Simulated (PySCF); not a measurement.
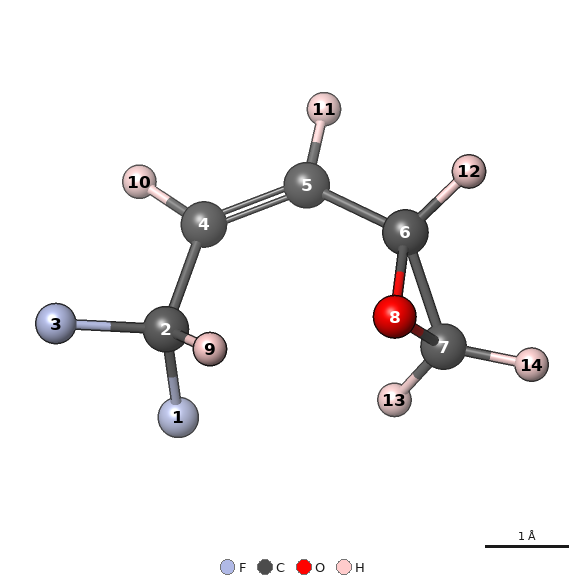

Orthographic view. Depth is shown by fading: the farther an atom, the more it takes the colour of the background. Computed geometry: GFN2-xTB optimisation. No frequency run is at hand to confirm it as a minimum.

Write a MOL file (V2000) with the atoms in numerical order, bonds sorted by atom number with the orders drawn, and coordinates in the frame of the picture: x right, y up, z towards the viewer, origin at the mean position.

```
C5H6F2O
                    3D

 14 14  0  0  0  0  0  0  0  0999 V2000
   -1.4900   -1.6300   -0.6000 F   0  0  0  0  0  0  0  0  0  0  0  0
   -1.6400   -0.5700    0.2500 C   0  0  0  0  0  0  0  0  0  0  0  0
   -2.9600   -0.5000    0.5200 F   0  0  0  0  0  0  0  0  0  0  0  0
   -1.1800    0.7000   -0.4200 C   0  0  0  0  0  0  0  0  0  0  0  0
    0.0600    1.1700   -0.4100 C   0  0  0  0  0  0  0  0  0  0  0  0
    1.2500    0.6000    0.2600 C   0  0  2  0  0  0  0  0  0  0  0  0
    1.7100   -0.7800    0.0000 C   0  0  0  0  0  0  0  0  0  0  0  0
    1.1200   -0.4200    1.2100 O   0  0  0  0  0  0  0  0  0  0  0  0
   -1.1100   -0.8100    1.1800 H   0  0  0  0  0  0  0  0  0  0  0  0
   -1.9600    1.2100   -0.9600 H   0  0  0  0  0  0  0  0  0  0  0  0
    0.2700    2.0900   -0.9400 H   0  0  0  0  0  0  0  0  0  0  0  0
    2.0200    1.3400    0.5000 H   0  0  0  0  0  0  0  0  0  0  0  0
    1.1200   -1.4200   -0.6400 H   0  0  0  0  0  0  0  0  0  0  0  0
    2.7700   -0.9900    0.0400 H   0  0  0  0  0  0  0  0  0  0  0  0
  1  2  1  0
  2  3  1  0
  2  4  1  0
  2  9  1  0
  4  5  2  0
  4 10  1  0
  5  6  1  0
  5 11  1  0
  6  7  1  0
  6  8  1  0
  6 12  1  0
  7  8  1  0
  7 13  1  0
  7 14  1  0
M  END
```

The B3LYP/pcJ-1 indirect spin-spin coupling run behind this (14 atoms in its input) took 70 s of wall time on one thread (processor not recorded).
